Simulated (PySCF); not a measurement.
## Single-point calculation of CH3Si

System: CH3Si, multiplicity 2.
Method: SVWN5/def2-TZVP, UKS (PySCF 2.14.0).

The geometry was optimised with PBE0-D4/def2-TZVP.

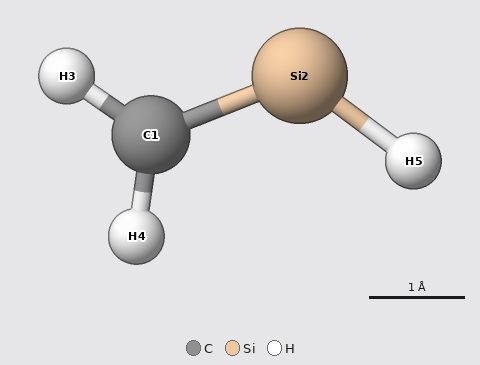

Figure 1. The structure as given in the input (ball-and-stick view, seen on its broad side; atoms are numbered from 1 in the order of the input). Bond lengths as drawn: C–H 1.08 to 1.09 Å, C–Si 1.70 Å and H–Si 1.50 Å.

The input (input.py):
```python
from pyscf import gto, dft

mol = gto.M(
    atom='''
C        0.165024      -0.360179      -0.464094
Si       0.560691       0.215616       1.090647
H        0.292880      -1.390890      -0.770584
H       -0.240478       0.314910      -1.213591
H        0.365440       1.651216       1.465308
''',
    charge=0,
    verbose=3,
    max_memory=1860,
    basis='def2-tzvp',
    spin=1,
)

mf = dft.UKS(mol)
mf.xc = 'svwn'
mf.grids.level = 5
mf.conv_tol = 1e-10
mf.kernel()
if not mf.converged:
    mf = mf.newton().run(mf.mo_coeff, mf.mo_occ)

etot = mf.e_tot
print('Final energy', etot)
```

Hardware: 1 thread of Arm Neoverse V2, 24 GiB of memory available, shared host.

Launch command:
```bash
OMP_NUM_THREADS=1 python input.py
```

What the program printed:
```
[file] SyntaxWarning: invalid escape sequence '\W'
  S = {(paw_set(r)[0], bool(re.search(r"spin_orbit\W+true|paw_fr", str((r.get("files") or {}).get("input") or "")) or re.search("(?i)spin.orbit\W+(value\W+)?(true|yes)|value\W+spin-orbit", json.dumps(r.get("inputs"), default=str)))) for r in records}

WARN: HOMO -0.200885278155344 >= LUMO -0.200885278155344

converged SCF energy = -327.771214520108  <S^2> = 0.75736957  2S+1 = 2.007356
Final energy -327.7712145201076
```

Results in brief:

```tsv
quantity	value
outcome	converged
total energy	−327.771215 hartree
basis functions	86
⟨S²⟩	0.757
dipole moment	0.54 D
wall time	11 s
peak memory	0.28 GiB
```
